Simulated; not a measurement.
BNH₃Cl₂F: several calculations on one system

## 1. Relaxation

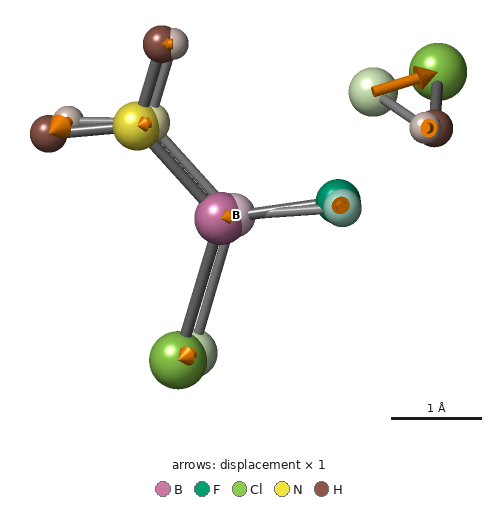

A relaxation of BNH₃Cl₂F. The starting structure is drawn faded, the final one solid; orange arrows show the displacements, at their true length. The two geometries are superimposed by the best rigid fit.

A ball-and-stick model, seen at a tilt.

The run was meant to prepare an end point of a later path (reaction) calculation, from a guessed geometry; whether the relaxed structure still is that end point isn't judged here.

Theory: RKS revPBE/def2-SVP.

Input
```yaml
crystal:
  periodic: [false, false, false]
  atoms:
    - { symbol: B, position_ang: [-0.005997, -0.213208, -0.130517] }
    - { symbol: F, position_ang: [0.057346, -0.534635, 1.173038] }
    - { symbol: Cl, position_ang: [1.527866, -0.096924, -1.043634] }
    - { symbol: "N", position_ang: [-1.24897, -0.122071, -0.775782] }
    - { symbol: H, position_ang: [-2.122198, -0.179027, -0.249226] }
    - { symbol: H, position_ang: [-1.340792, 0.196651, -1.737166] }
    - { symbol: Cl, position_ang: [-0.099423, 2.587693, 1.126261] }
    - { symbol: H, position_ang: [0.04527, 1.475821, 1.853625] }
basis:
  gaussian: { orbitals: def2-SVP }
hamiltonian:
  xc: revpbe
relax:
  f_tol: 0.03
  max_steps: 50
output:
  orbitals: {}
```

Command:
```bash
dft run input.yaml --threads 2 --pin off --max-ram 3072MiB --backend cpu --events-out ev --progress --plain --runs-dir out
```

Question: Describe the change and its energy.

Answer: Over 10 geometry steps the energy falls by 0.147 eV. Largest force component: 0.87 eV/Å at the start, 0.0083 eV/Å at the end. Cl7 moves most after the best rigid fit: 0.78 Å. By element the largest moves are Cl 0.78 Å, H 0.40 Å, F 0.21 Å, N 0.16 Å, B 0.15 Å. Among the contacts that change: Cl7–H8 1.337 → 1.299 Å, B1–F2 1.344 → 1.359 Å, B1–Cl3 1.789 → 1.781 Å.

## 2. Relaxation

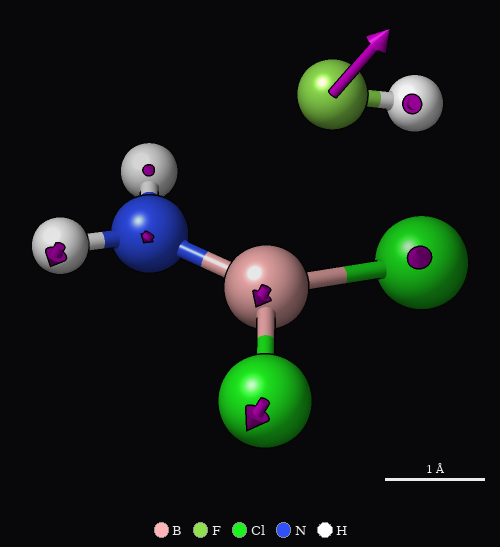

A relaxation of BNH₃Cl₂F. The starting structure is drawn; purple arrows show the displacements, magnified 2 times. The two geometries are superimposed by the best rigid fit.

The picture is a ball-and-stick view, seen at a tilt.

The run was meant to prepare an end point of a later path (reaction) calculation, from a guessed geometry; whether the relaxed structure still is that end point isn't judged here.

All numbers below come from an electronic-structure code, RKS revPBE/def2-SVP. (no spin polarisation; force threshold 0.03 eV/Å; at most 50 steps)

What did the optimiser do to the structure, and how much energy did it gain?

Answer. The atom that moves furthest after the best rigid fit is the F atom (0.47 Å). Largest moves by element: F 0.47 Å, Cl 0.20 Å, H 0.15 Å, B 0.12 Å, N 0.06 Å. Some distances before and after: B–Cl 1.843 → 1.808 Å, F–H 0.931 → 0.940 Å. After 9 geometry steps the energy has fallen by 0.129 eV. Largest force component: 0.57 eV/Å at the start, 0.018 eV/Å at the end. Cost: 6.4 s on 2 threads of AMD EPYC 9R45 96-Core Processor (Zen 5), on a shared host, peak memory 0.16 GiB.

Limits of the set-up: the start holds two separate molecules, 2.5 Å apart at their closest, whose relative position is a soft coordinate and is computed without a dispersion correction.

## 3. Path

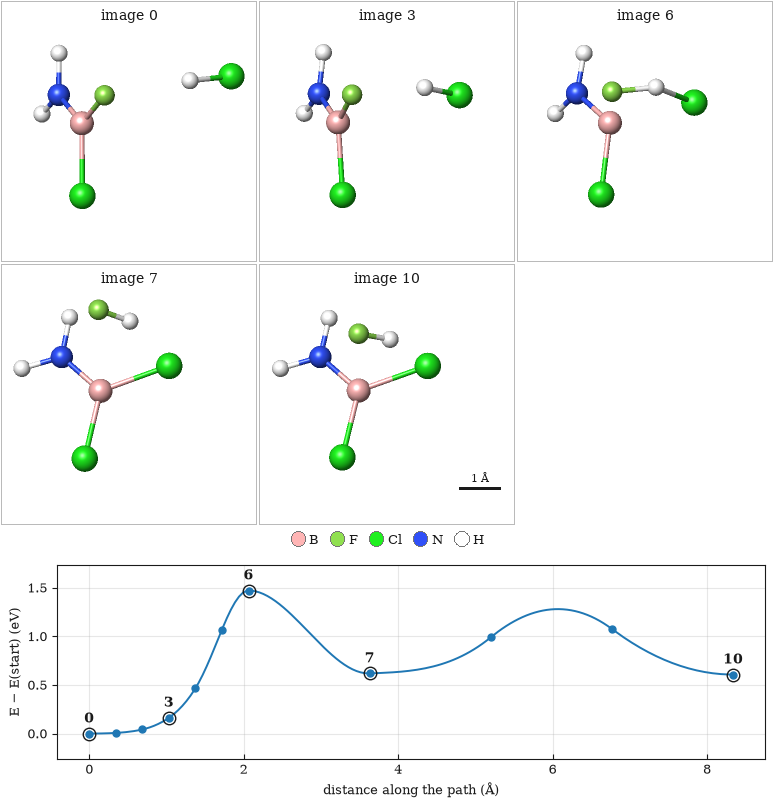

A nudged-elastic-band calculation for BNH3Cl2F. Images are numbered from 0 (start) to 10 (end). The picture is a ball-and-stick view, seen at a tilt.

These are results of RKS revPBE/def2-SVP, not measurements. Run with 9 movable images; climbing image; force threshold 0.05 eV/Å; iteration limit 60; starting path through a guess of the saddle point.

**What happens along the path, and what is the barrier?**

The path has more than one stage, and so few images may leave a stage unresolved. Breaking: B–F (1.36 → 3.08 Å), Cl–H (1.30 → 2.32 Å). Forming: B–Cl (3.84 → 1.81 Å), F–H (2.16 → 0.94 Å). Forward barrier 1.47 eV, backward barrier 0.86 eV, with image 6 at the top; the reaction energy is +0.61 eV. The profile has 2 maxima (images 6, 9) with a dip at image 7 (+0.62 eV), so the process runs in steps. The band converged in 48 iterations. The largest component of the band force went from 9.6 to 0.038 eV/Å. The climbing image converged on the top of the path. Its vibrational analysis gives one imaginary mode (569i cm⁻¹), as a transition state must have.
